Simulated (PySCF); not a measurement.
## Electronic structure of C6H8BNSi (SMILES [SiH3]C#CBn1cccc1) in real space

```json
{"atom": "Si", "x (Å)": "4.0532", "y (Å)": "0.0360", "z (Å)": "1.0112"}
{"atom": "C", "x (Å)": "2.4095", "y (Å)": "-0.3241", "z (Å)": "0.2472"}
{"atom": "C", "x (Å)": "1.3223", "y (Å)": "-0.5563", "z (Å)": "-0.2408"}
{"atom": "B", "x (Å)": "-0.0285", "y (Å)": "-0.8479", "z (Å)": "-0.8464"}
{"atom": "N", "x (Å)": "-1.1856", "y (Å)": "-0.2618", "z (Å)": "-0.2730"}
{"atom": "C", "x (Å)": "-1.2254", "y (Å)": "0.5809", "z (Å)": "0.8195"}
{"atom": "C", "x (Å)": "-2.5096", "y (Å)": "0.9374", "z (Å)": "1.0700"}
{"atom": "C", "x (Å)": "-3.3198", "y (Å)": "0.2912", "z (Å)": "0.0926"}
{"atom": "C", "x (Å)": "-2.4861", "y (Å)": "-0.4245", "z (Å)": "-0.7027"}
{"atom": "H", "x (Å)": "3.8823", "y (Å)": "1.1124", "z (Å)": "1.9923"}
{"atom": "H", "x (Å)": "4.9707", "y (Å)": "0.4525", "z (Å)": "-0.0520"}
{"atom": "H", "x (Å)": "4.5217", "y (Å)": "-1.1885", "z (Å)": "1.6652"}
{"atom": "H", "x (Å)": "-0.1426", "y (Å)": "-1.5482", "z (Å)": "-1.7797"}
{"atom": "H", "x (Å)": "-0.3188", "y (Å)": "0.8519", "z (Å)": "1.3239"}
{"atom": "H", "x (Å)": "-2.8580", "y (Å)": "1.5830", "z (Å)": "1.8523"}
{"atom": "H", "x (Å)": "-4.3868", "y (Å)": "0.3625", "z (Å)": "0.0098"}
{"atom": "H", "x (Å)": "-2.7055", "y (Å)": "-1.0445", "z (Å)": "-1.5498"}
```

Geometry: GFN2-xTB.

Theory: PBE0/pcSseg-1, SCF density, gas phase, non-relativistic (PySCF).

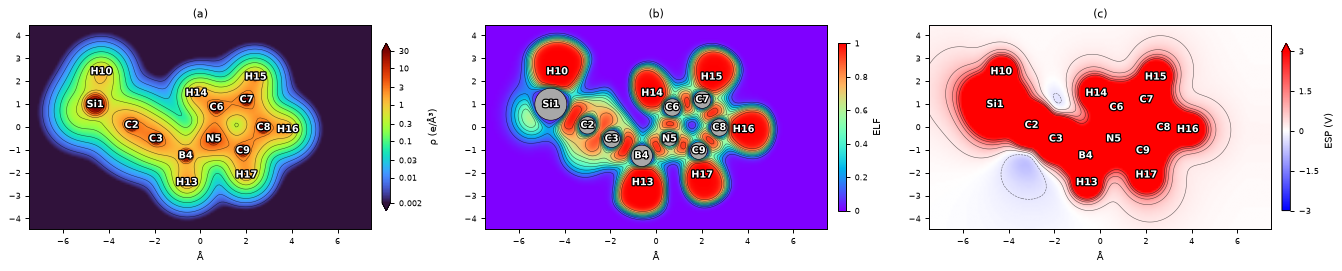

Figure 1. (a) electron density; (b) ELF; (c) electrostatic potential on the plane of atoms C7, C8 and C9. Grey discs cover the atomic cores in the ELF map.

**Describe what can be read from this map.**

Atoms in the plane: Si, C, B, N and H. C–C (1.21 Å): the density is about 2.7 e/Å³ at the midpoint; the ELF peaks at about 0.85 between the atoms; a short, multiple covalent bond. C–N (1.38 Å): ρ is about 2.2 e/Å³ halfway; the ELF peaks at about 0.90 between the atoms (a covalent bond). B–N (1.42 Å): ρ is about 1.9 e/Å³ halfway; the ELF peaks at about 0.95 between the atoms: a short, strongly polar bond. C–B (1.51 Å): the density is about 1.5 e/Å³ at the midpoint; the ELF peaks at about 1 between the atoms; a covalent bond. C–Si (1.85 Å): the density is about 0.92 e/Å³ at the midpoint; the ELF peaks at about 0.95 between the atoms: a covalent bond. In this plane, outside the dense part of the molecule, the potential is most negative (−0.8 V) near C2.

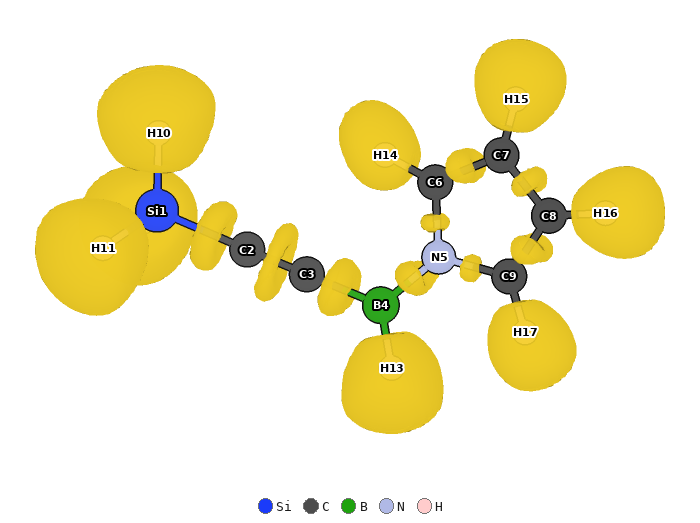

Figure 2. Isosurface of the ELF at 0.85 (yellow), seen at a tilt. Only the valence region is drawn (cores and ρ < 0.01 e/Å³ removed).

**Where are the electrons localised?**

The ELF exceeds this value in one region between bonded B–C atoms (shared pairs), one region between bonded B–N atoms (shared pairs), four regions between bonded C–C atoms (shared pairs), two regions between bonded C–N atoms (shared pairs), one region between bonded C–Si atoms (shared pairs) and eight regions around hydrogen nuclei.

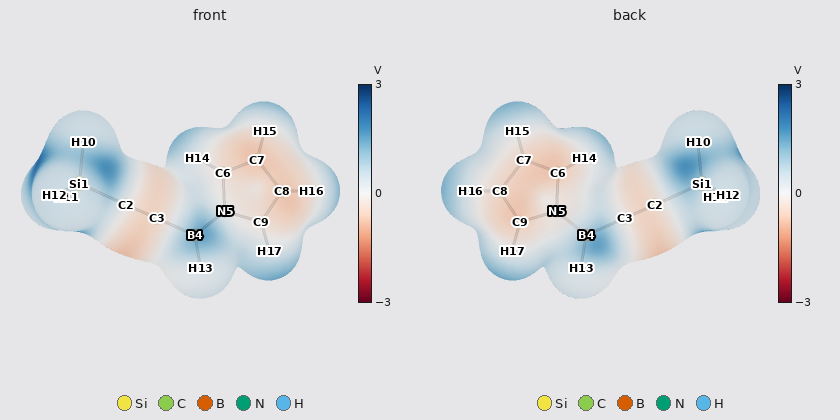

Figure 3. The electrostatic potential painted on the density surface at 0.004 e/bohr³, seen from the front and from behind; red is negative and blue positive.

**Describe the electrostatic potential map.**

The most negative region (about −0.8 V) lies over the π face of the C atoms, the most positive (about +2.3 V) over Si1.

**How polar is the molecule by this calculation?**

Its dipole moment is 0.65 D.

Time and hardware: the PBE0/pcSseg-1 NMR shielding run behind this (17 atoms in its input) took 39 s of wall time on one thread of Arm Neoverse V2, with a peak memory of 0.91 GiB. The host was shared, so the time is rough.
